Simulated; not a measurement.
# Geometry relaxation of EuFe2P2 (part 1 of 2)

- system: EuFe2P2 (I4/mmm, 5 atoms in the cell)
- method: DFT PBE+U, scalar-relativistic, plane waves, PAW, Ueff = 6 eV on Eu f, spin-polarised

Figures and captions count atoms from 1; the log counts them from 0 in places.

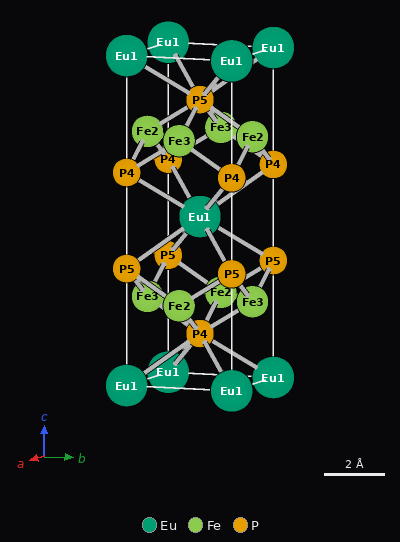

Fig. 1: The structure as given in the input (ball-and-stick view of the cell 2 times as large as that of the calculation, set on its symmetry axes, seen slightly off an axis; atoms are numbered from 1 in the order of the input).

Input
```yaml
crystal:
  lattice:
    - [-1.9089, 1.9089, 5.62005]
    - [1.9089, -1.9089, 5.62005]
    - [1.9089, 1.9089, -5.62005]
  atoms:
    - { symbol: Eu, position: [0.0, 0.0, 0.0], spin: 7.58 }
    - { symbol: Fe, position: [0.75, 0.25, 0.5], spin: -0.1 }
    - { symbol: Fe, position: [0.25, 0.75, 0.5], spin: -0.1 }
    - { symbol: P, position: [0.64555588, 0.64555588, 0.0] }
    - { symbol: P, position: [0.35444412, 0.35444412, 0.0] }
basis:
  ecutwfc: 420
  ecutrho_ratio: 4
kpoints:
  mp_grid: { grid: [8, 8, 8] }
hamiltonian:
  xc: pbe
  hubbard: { sites: [{ species: Eu, l: f, u_eff: 6.0 }] }
  pseudopotentials: { kind: paw, frozen_core: stored }
scf:
  occupations: { method: gaussian, width: 0.05 }
  lower_state_search: "off"
output:
  forces: true
  stress: true
  eigenvalues: true
  populations: true
magnetization:
  spin_polarized: true
relax:
  f_tol: 0.04
  max_steps: 40
  cell: { stress_tol: 0.4, fix: [volume] }
checkpoint:
  read: start.run
  write: ck
  compress: false
  write_wavefunctions: false
  write_every: 100000
```

Run on 2 threads of Intel Xeon @ 2.50GHz (Skylake/Cascade Lake), 189 GiB of memory available, shared host.

Command:
```bash
dft run input.yaml --threads 2 --pin off --max-ram 5120MiB --backend cpu --events-out ev --progress --plain --runs-dir out
```

Output
```
Warning: checkpoint.read: spin seed differs: saved 73115dc7a59c…, current 650ed17f2a77…; the loaded state replaces the seed-built initial guess (but the starting_ns of a DFT+U solve that opens without the state's occupation matrices), so the run may converge into the producing seed's basin, or, where the symmetry group that follows from this deck's starting moments and starting_ns does not hold the saved magnetisation, lose that magnetisation at its first build. Where atoms have moved since the state was saved, this difference can also decide whether moments are moved with them. A self-consistent run of this deck without the state starts from its starting moments and, under a DFT+U term, its starting_ns
basis.fft_grid_basis auto: the FFT boxes are laid along the combinations [[1, 0, 1], [0, 1, 1], [0, 0, 1]] of the cell's own vectors, 3.818, 3.818 and 6.235 Å long. The dense box has 27×27×45 points. Along the cell's own vectors, as sized, it would have 45×45×45, 2.78 times as many. Of the 16 symmetry operations that the crystal satisfies within crystal.symmetry.tolerance (time reversal apart; of a slab, those that keep its plane) the dense box along the cell's own vectors carries 16, and the one as laid loses 12 of those. basis.fft_grid_basis: typed keeps the cell's own vectors: state it where this run's energies or levels are differenced outside the engine with another run's, or held beside a run that keeps those vectors.
Eu: projections on atomic orbitals take those of the free atom [Kr 4d10] 4f7 5s2 5p6 5d0 6s2, of charge +0.00 (hamiltonian.pseudopotentials.projection_atoms); the dataset's partial waves leave at most 1.0e-3 of an orbital's norm unspanned inside its sphere
Fe: projections on atomic orbitals take those of the free atom [Ne] 3s2 3p6 3d6 4s2, of charge +0.00 (hamiltonian.pseudopotentials.projection_atoms); the dataset's partial waves leave at most 1.1e-6 of an orbital's norm unspanned inside its sphere
P: projections on atomic orbitals take those of the free atom [Ne] 3s2 3p3, of charge +0.00 (hamiltonian.pseudopotentials.projection_atoms); the dataset's partial waves leave at most 1.0e-7 of an orbital's norm unspanned inside its sphere
Engine: dft, x86_64-unknown-linux-gnu
Pseudopotentials: kind: paw
Pseudopotential: Eu, paw, valence charge 17, recommended cutoff 420 eV (normal), Eu.paw
Pseudopotential: Fe, paw, valence charge 16, recommended cutoff 420 eV (normal), Fe.paw
Pseudopotential: P, paw, valence charge 5, recommended cutoff 420 eV (normal), P.paw
Functional definition: PBE
  parameter kappa = 0.804
  parameter beta = 0.06672455060314922
  exchange = pbe_x(kappa = kappa, mu = beta*pi^2/3)
  correlation = pbe_c(beta = beta)
Crystal: 5 atoms, lattice volume = 81.916 Å³
Basis set: ecut = 420 eV, 1615 PW (Γ), FFT grids on a1+a3, a2+a3, a3, exchange–correlation on 54×54×90 points (8 copies of the dense FFT grid, shifted against one another)
Bands: 41, of which v1, the nominal top of the filled ones, is band 30 counted from 1 (29 counted from 0)
Symmetry: 16 space group operations
Space group: I4/mmm (ITA 139), of the structure as read, at distance tolerance 4.3e-5 Å
Magnetic group: BNS 139.531 (UNI 1191), of the structure as read, at distance tolerance 4.3e-5 Å
k-points: 59 of 512
Non-local potential: Eu, projectors of the file, l = 0: 3, l = 1: 2, l = 2: 2, l = 3: 3
Non-local potential: Fe, projectors of the file, l = 0: 3, l = 1: 2, l = 2: 3, l = 3: 1
Non-local potential: P, projectors of the file, l = 0: 2, l = 1: 2, l = 2: 2
PAW form: soft (Blöchl's): semilocal exchange-correlation on the pseudo side does not see the compensation charge
PAW one-centre angular grid: Eu, 590 points (default); XC on 64 Gauss nodes
PAW one-centre angular grid: Fe, 590 points (default); XC on 64 Gauss nodes
PAW one-centre angular grid: P, 110 points (default); XC on 64 Gauss nodes
Initial density: read from a saved state, or passed on in memory by an earlier SCF of this step, an earlier step, the calling program or the single point that the run made first
Stability of the state it starts from, as read at its close in the collinear treatment: not read negative (Ritz values of 1 − χ₀K, real part plus size of imaginary part, from 0.25 to 0.29, by its mixing steps under the symmetry group of the SCF that read it); its run was given moments
Starting moments: Σ|m| = 7.78 μB on 3 of 5 sites; this step starts from the density that it was given
Initial wavefunctions: pseudopotential atomic-orbital guess
Functional: x = pbe(κ = 0.804, μ = 0.2195149727645171), c = pbe(β = 0.06672455060314922)
iter 1 solved again at ethr=7.77e-7 eV; its pass at ethr=3.10e-3 eV (dr2=4.59e-4 eV) is discarded
SCF iter   1: F=—  HF=-19242.848665 eV  |F-HF|=—  |Δ(HF+E_count)|=         —  Δρ=2.99e-6 (↑2.99e-6 ↓1.75e-6)  dr2=2.07e-8  dr2_m=1.72e-9  M=6.853 μB ∫|m|=7.363 μB  β_m=0.30  ethr=7.77e-7  ⟨swp⟩=3.4  Hψ=35570  notcnv=0
eigensolver tolerance schedule: the retry pair's looser diagonalisation over-reported the residual by 22127.83 of it (diagonalisation noise at an unbounded share of the residual, at the tolerance the schedule requests for it); recorded, not acted on — ethr = c·dr2/N_el stays at c = 1.0e-1
preconditioner: auto → Kerker (q_TF=auto, 2.583 Å⁻¹)  [metal: Δε(μ)=0.010 eV  Ē_g=9.733 eV  σ=0.050 eV  W_gap=0.11  n_scr=32 (ndim 8)  ℏωp=26.3 eV  f_vac=0.000  D(μ)=3.36/eV (n_scr^D=32)]
spin=Collinear: Kerker preconditioning applied to the charge; magnetization (m = ρ↑ − ρ↓) channel mixes plain (no charge-response kernel on spin).
SCF iter   2: F=—  HF=-19242.848663 eV  |F-HF|=—  |Δ(HF+E_count)|=   2.19e-6  Δρ=1.60e-6 (↑1.60e-6 ↓1.32e-6)  dr2=1.10e-8  dr2_m=5.32e-10  M=6.853 μB ∫|m|=7.363 μB  β_m=0.46  ethr=3.51e-11  ⟨swp⟩=11.0  Hψ=27736  notcnv=0
SCF iter   3: F=-19242.848663 eV  HF=-19242.848663 eV  |F-HF|=2.08e-9  |Δ(HF+E_count)|=  7.49e-10  Δρ=1.06e-6 (↑1.06e-6 ↓1.03e-6)  dr2=4.98e-9  dr2_m=2.78e-10  M=6.853 μB ∫|m|=7.363 μB  ethr=1.86e-11  ⟨swp⟩=2.1  Hψ=12035  notcnv=0
SCF 1 converged in 3 iterations: F = -19242.848663 eV  dr2 = 4.98e-9
  greatest PAW one-centre occupation: 1.000 electrons in one spin orbital (limit 2), on the Fe atom at site 2 (counted from 0), in its partial waves of l = 0
relax step   1: F+E_penalty+E_count = -19242.84866263 eV  Δ(F+E_penalty+E_count) = +0.000e0 eV  max|allowed force component| = 1.128e0 eV/Å  Δτ_max = 0.0000 Å  P = -4.504 GPa  Ω = 81.916 Å³  fix = [volume]  reactions: volume -4.504 GPa  (3 SCF iters, dr2 threshold 1.00e-7 eV, accepted)
Initial density: handed on by an earlier stage of this run
Initial wavefunctions: those handed on with the density
iter 1 solved again at ethr=8.48e-5 eV; its pass at ethr=3.10e-3 eV (dr2=5.00e-2 eV) is discarded
SCF iter   1: F=—  HF=-19242.932641 eV  |F-HF|=—  |Δ(HF+E_count)|=         —  Δρ=3.29e-3 (↑3.29e-3 ↓3.20e-3)  dr2=4.71e-2  dr2_m=1.48e-4  M=6.844 μB ∫|m|=7.354 μB  β_m=0.30  ethr=8.48e-5  ⟨swp⟩=2.0  Hψ=25467  notcnv=0
preconditioner: auto → Kerker (q_TF=auto, 2.583 Å⁻¹)  [metal: Δε(μ)=0.006 eV  Ē_g=9.805 eV  σ=0.050 eV  W_gap=0.06  n_scr=32 (ndim 8)  ℏωp=26.3 eV  f_vac=0.000  D(μ)=2.41/eV (n_scr^D=12)]
spin=Collinear: Kerker preconditioning applied to the charge; magnetization (m = ρ↑ − ρ↓) channel mixes plain (no charge-response kernel on spin).
SCF iter   2: F=—  HF=-19242.929481 eV  |F-HF|=—  |Δ(HF+E_count)|=   3.16e-3  Δρ=2.14e-3 (↑2.14e-3 ↓1.85e-3)  dr2=7.36e-3  dr2_m=1.50e-4  M=6.839 μB ∫|m|=7.369 μB  β_m=0.28  ethr=7.98e-5  ⟨swp⟩=2.1  Hψ=6401  notcnv=0
SCF iter   3: F=—  HF=-19242.928517 eV  |F-HF|=—  |Δ(HF+E_count)|=   9.63e-4  Δρ=1.07e-3 (↑9.82e-4 ↓1.07e-3)  dr2=6.36e-3  dr2_m=5.88e-5  M=6.839 μB ∫|m|=7.366 μB  β_m=0.38  ethr=1.25e-5  ⟨swp⟩=2.0  Hψ=7646  notcnv=0
SCF iter   4: F=—  HF=-19242.927656 eV  |F-HF|=—  |Δ(HF+E_count)|=   8.61e-4  Δρ=4.17e-4 (↑4.17e-4 ↓4.09e-4)  dr2=1.36e-3  dr2_m=2.20e-5  M=6.836 μB ∫|m|=7.372 μB  β_m=0.50  ethr=1.08e-5  ⟨swp⟩=1.0  Hψ=4846  notcnv=0
SCF iter   5: F=—  HF=-19242.927417 eV  |F-HF|=—  |Δ(HF+E_count)|=   2.39e-4  Δρ=2.16e-4 (↑2.16e-4 ↓9.90e-5)  dr2=1.03e-4  dr2_m=9.61e-6  M=6.834 μB ∫|m|=7.377 μB  β_m=0.49  ethr=2.31e-6  ⟨swp⟩=2.4  Hψ=7570  notcnv=0
SCF iter   6: F=—  HF=-19242.927414 eV  |F-HF|=—  |Δ(HF+E_count)|=   3.20e-6  Δρ=1.16e-4 (↑1.16e-4 ↓7.82e-5)  dr2=1.59e-5  dr2_m=4.55e-6  M=6.834 μB ∫|m|=7.379 μB  β_m=0.70  ethr=1.75e-7  ⟨swp⟩=2.2  Hψ=6792  notcnv=0
SCF iter   7: F=—  HF=-19242.927413 eV  |F-HF|=—  |Δ(HF+E_count)|=   1.01e-6  Δρ=6.94e-5 (↑1.58e-5 ↓6.94e-5)  dr2=5.19e-6  dr2_m=7.83e-7  M=6.832 μB ∫|m|=7.382 μB  β_m=0.85  ethr=2.69e-8  ⟨swp⟩=2.0  Hψ=6969  notcnv=0
SCF iter   8: F=—  HF=-19242.927413 eV  |F-HF|=—  |Δ(HF+E_count)|=   3.61e-7  Δρ=3.90e-5 (↑1.47e-5 ↓3.90e-5)  dr2=1.94e-6  dr2_m=1.25e-7  M=6.832 μB ∫|m|=7.383 μB  β_m=0.93  ethr=8.80e-9  ⟨swp⟩=1.5  Hψ=5164  notcnv=0
SCF iter   9: F=—  HF=-19242.927413 eV  |F-HF|=—  |Δ(HF+E_count)|=   5.18e-8  Δρ=2.23e-5 (↑2.23e-5 ↓1.31e-5)  dr2=1.15e-6  dr2_m=1.75e-8  M=6.832 μB ∫|m|=7.383 μB  β_m=0.96  ethr=3.30e-9  ⟨swp⟩=2.0  Hψ=6605  notcnv=0
SCF iter  10: F=-19242.927413 eV  HF=-19242.927413 eV  |F-HF|=9.81e-8  |Δ(HF+E_count)|=   7.84e-8  Δρ=6.84e-6 (↑6.84e-6 ↓2.85e-6)  dr2=8.71e-8  dr2_m=3.49e-9  M=6.832 μB ∫|m|=7.383 μB  ethr=8.47e-10  ⟨swp⟩=5.2  Hψ=19960  notcnv=0
SCF 2 converged in 10 iterations: F = -19242.927413 eV  dr2 = 8.71e-8
relax step   2: F+E_penalty+E_count = -19242.92741278 eV  Δ(F+E_penalty+E_count) = -7.875e-2 eV  max|allowed force component| = 4.424e-1 eV/Å  Δτ_max = 0.0498 Å  P = -2.908 GPa  Ω = 81.916 Å³  energy of the carried Pulay correction = -1.924e-17 eV  fix = [volume]  reactions: volume -2.908 GPa  (10 SCF iters, dr2 threshold 5.00e-7 eV, accepted)
iter 1 solved again at ethr=2.91e-5 eV; its pass at ethr=3.10e-3 eV (dr2=1.71e-2 eV) is discarded
SCF iter   1: F=—  HF=-19242.943300 eV  |F-HF|=—  |Δ(HF+E_count)|=         —  Δρ=2.19e-3 (↑2.19e-3 ↓1.76e-3)  dr2=1.63e-2  dr2_m=3.40e-4  M=6.836 μB ∫|m|=7.372 μB  β_m=0.30  ethr=2.91e-5  ⟨swp⟩=2.2  Hψ=25461  notcnv=0
preconditioner: auto → Kerker (q_TF=auto, 2.583 Å⁻¹)  [metal: Δε(μ)=0.015 eV  Ē_g=9.844 eV  σ=0.050 eV  W_gap=0.17  n_scr=32 (ndim 8)  ℏωp=26.3 eV  f_vac=0.000  D(μ)=2.16/eV (n_scr^D=10)]
spin=Collinear: Kerker preconditioning applied to the charge; magnetization (m = ρ↑ − ρ↓) channel mixes plain (no charge-response kernel on spin).
SCF iter   2: F=—  HF=-19242.942278 eV  |F-HF|=—  |Δ(HF+E_count)|=   1.02e-3  Δρ=1.25e-3 (↑1.24e-3 ↓1.25e-3)  dr2=2.83e-3  dr2_m=1.71e-4  M=6.836 μB ∫|m|=7.378 μB  β_m=0.29  ethr=2.77e-5  ⟨swp⟩=2.0  Hψ=6251  notcnv=0
SCF iter   3: F=—  HF=-19242.941956 eV  |F-HF|=—  |Δ(HF+E_count)|=   3.22e-4  Δρ=7.65e-4 (↑7.65e-4 ↓6.63e-4)  dr2=2.59e-3  dr2_m=9.87e-5  M=6.836 μB ∫|m|=7.375 μB  β_m=0.34  ethr=4.79e-6  ⟨swp⟩=2.0  Hψ=7233  notcnv=0
SCF iter   4: F=—  HF=-19242.941621 eV  |F-HF|=—  |Δ(HF+E_count)|=   3.35e-4  Δρ=2.44e-4 (↑2.25e-4 ↓2.44e-4)  dr2=3.12e-4  dr2_m=3.93e-6  M=6.837 μB ∫|m|=7.376 μB  β_m=0.50  ethr=4.39e-6  ⟨swp⟩=1.1  Hψ=4912  notcnv=0
SCF iter   5: F=—  HF=-19242.941565 eV  |F-HF|=—  |Δ(HF+E_count)|=   5.59e-5  Δρ=9.72e-5 (↑9.72e-5 ↓7.61e-5)  dr2=2.53e-5  dr2_m=1.46e-6  M=6.838 μB ∫|m|=7.377 μB  β_m=0.51  ethr=5.29e-7  ⟨swp⟩=2.3  Hψ=7295  notcnv=0
SCF iter   6: F=—  HF=-19242.941562 eV  |F-HF|=—  |Δ(HF+E_count)|=   3.59e-6  Δρ=4.20e-5 (↑4.20e-5 ↓3.92e-5)  dr2=5.88e-6  dr2_m=3.25e-7  M=6.838 μB ∫|m|=7.377 μB  β_m=0.70  ethr=4.29e-8  ⟨swp⟩=1.9  Hψ=6274  notcnv=0
SCF iter   7: F=—  HF=-19242.941561 eV  |F-HF|=—  |Δ(HF+E_count)|=   8.92e-7  Δρ=2.33e-5 (↑1.58e-5 ↓2.33e-5)  dr2=1.95e-6  dr2_m=1.75e-8  M=6.838 μB ∫|m|=7.377 μB  β_m=0.85  ethr=9.97e-9  ⟨swp⟩=2.2  Hψ=7179  notcnv=0
SCF iter   8: F=—  HF=-19242.941561 eV  |F-HF|=—  |Δ(HF+E_count)|=   8.61e-9  Δρ=2.12e-5 (↑1.61e-5 ↓2.12e-5)  dr2=1.23e-6  dr2_m=6.30e-9  M=6.838 μB ∫|m|=7.378 μB  β_m=0.89  ethr=3.31e-9  ⟨swp⟩=1.2  Hψ=4879  notcnv=0
SCF iter   9: F=-19242.941561 eV  HF=-19242.941561 eV  |F-HF|=7.07e-8  |Δ(HF+E_count)|=   9.44e-8  Δρ=7.21e-6 (↑7.21e-6 ↓3.24e-6)  dr2=8.55e-8  dr2_m=3.24e-9  M=6.838 μB ∫|m|=7.378 μB  ethr=8.47e-10  ⟨swp⟩=6.0  Hψ=22386  notcnv=0
SCF 3 converged in 9 iterations: F = -19242.941561 eV  dr2 = 8.55e-8
  greatest PAW one-centre occupation: 1.000 electrons in one spin orbital (limit 2), on the Fe atom at site 2 (counted from 0), in its partial waves of l = 1
relax step   3: F+E_penalty+E_count = -19242.94156050 eV  Δ(F+E_penalty+E_count) = -1.415e-2 eV  max|allowed force component| = 2.749e-2 eV/Å  Δτ_max = 0.0329 Å  P = -1.504 GPa  Ω = 81.916 Å³  energy of the carried Pulay correction = -1.924e-17 eV  fix = [volume]  reactions: volume -1.504 GPa  (9 SCF iters, dr2 threshold 5.00e-7 eV, accepted)
Initial wavefunctions: pseudopotential atomic-orbital guess (no wavefunctions were taken with the density)
iter 1 solved again at ethr=9.05e-7 eV; its pass at ethr=3.10e-3 eV (dr2=5.34e-4 eV) is discarded
SCF iter   1: F=—  HF=-19242.941566 eV  |F-HF|=—  |Δ(HF+E_count)|=         —  Δρ=7.18e-6 (↑7.18e-6 ↓4.07e-6)  dr2=8.57e-8  dr2_m=3.38e-9  M=6.838 μB ∫|m|=7.378 μB  β_m=0.30  ethr=9.05e-7  ⟨swp⟩=3.5  Hψ=35368  notcnv=0
eigensolver tolerance schedule: the retry pair's looser diagonalisation over-reported the residual by 6229.39 of it (diagonalisation noise at an unbounded share of the residual, at the tolerance the schedule requests for it); recorded, not acted on — ethr = c·dr2/N_el stays at c = 1.0e-1
preconditioner: auto → Kerker (q_TF=auto, 2.583 Å⁻¹)  [metal: Δε(μ)=0.023 eV  Ē_g=9.838 eV  σ=0.050 eV  W_gap=0.25  n_scr=32 (ndim 8)  ℏωp=26.3 eV  f_vac=0.000  D(μ)=2.29/eV (n_scr^D=12)]
spin=Collinear: Kerker preconditioning applied to the charge; magnetization (m = ρ↑ − ρ↓) channel mixes plain (no charge-response kernel on spin).
SCF iter   2: F=—  HF=-19242.941569 eV  |F-HF|=—  |Δ(HF+E_count)|=   3.34e-6  Δρ=3.00e-6 (↑2.19e-6 ↓3.00e-6)  dr2=8.06e-9  dr2_m=2.27e-9  M=6.838 μB ∫|m|=7.378 μB  β_m=0.30  ethr=1.45e-10  ⟨swp⟩=3.7  Hψ=12308  notcnv=0
SCF iter   3: F=—  HF=-19242.941569 eV  |F-HF|=—  |Δ(HF+E_count)|=  4.69e-10  Δρ=3.07e-6 (↑3.07e-6 ↓1.34e-6)  dr2=7.16e-9  dr2_m=1.88e-9  M=6.838 μB ∫|m|=7.378 μB  β_m=0.51  ethr=5.42e-12  ⟨swp⟩=9.2  Hψ=24017  notcnv=0
SCF iter   4: F=—  HF=-19242.941569 eV  |F-HF|=—  |Δ(HF+E_count)|=   2.09e-9  Δρ=1.64e-6 (↑8.30e-7 ↓1.64e-6)  dr2=3.87e-9  dr2_m=1.77e-10  M=6.838 μB ∫|m|=7.378 μB  β_m=0.54  ethr=1.21e-11  ⟨swp⟩=2.0  Hψ=6228  notcnv=0
SCF iter   5: F=-19242.941569 eV  HF=-19242.941569 eV  |F-HF|=6.29e-10  |Δ(HF+E_count)|=  2.07e-10  Δρ=8.82e-7 (↑2.41e-7 ↓8.82e-7)  dr2=8.57e-10  dr2_m=1.05e-10  M=6.838 μB ∫|m|=7.378 μB  ethr=5.42e-12  ⟨swp⟩=3.9  Hψ=13496  notcnv=0
SCF 4 converged in 5 iterations: F = -19242.941569 eV  dr2 = 8.57e-10
relax step   4: F+E_penalty+E_count = -19242.94156906 eV  Δ(F+E_penalty+E_count) = -8.562e-6 eV  max|allowed force component| = 2.740e-2 eV/Å  Δτ_max = 0.0000 Å  P = -1.499 GPa  Ω = 81.916 Å³  fix = [volume]  reactions: volume -1.499 GPa  stress off target by 4.98e-2 GPa on what of the cell is left free  SCF on the basis re-selected at this cell (its energy is not comparable with the rows above)  (5 SCF iters)
```

Timing: the PBE+U fixed-volume relaxation behind this (5 atoms in its input) needed 3.2 min on 2 threads of Intel Xeon at 2.5 GHz (Skylake/Cascade Lake). The machine was shared with other jobs. The program was a development build.
